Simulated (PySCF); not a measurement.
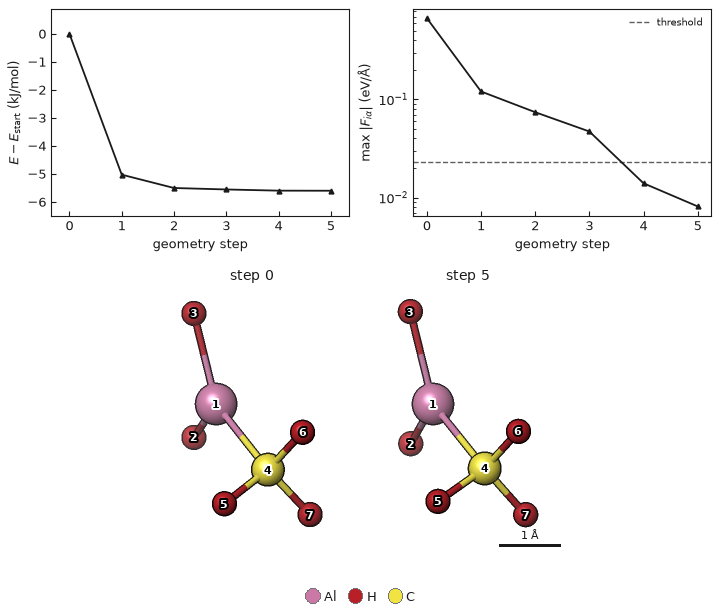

First and last geometry of a relaxation of CH5Al, with the history of the run. A ball-and-stick model, seen from a free direction.

The start comes from GFN2-xTB.

The calculation used PBE0-D3(BJ)/def2-SVP geometry optimisation, gas phase (PySCF 2.14.0, density-fitted response routines). 

**Read the history and describe the run.**

It converged. The atom that moves furthest after the best rigid fit is H2 (0.10 Å). Largest moves by element: H 0.10 Å, C 0.03 Å, Al 0.02 Å. Near-neighbour distances that change, for instance: Al1–H2 1.551 → 1.594 Å, Al1–C4 1.985 → 1.956 Å, C4–H5 1.097 → 1.106 Å. Bond angles that change, for instance: H2–Al1–H3 112.5° → 118.6°, Al1–C4–H5 113.2° → 109.5°, H2–Al1–C4 123.8° → 120.5°. After 5 geometry steps the energy has fallen by 5.60 kJ/mol. The largest force component goes from 0.67 to 0.0081 eV/Å. The run took roughly 4 core-seconds on a shared host.
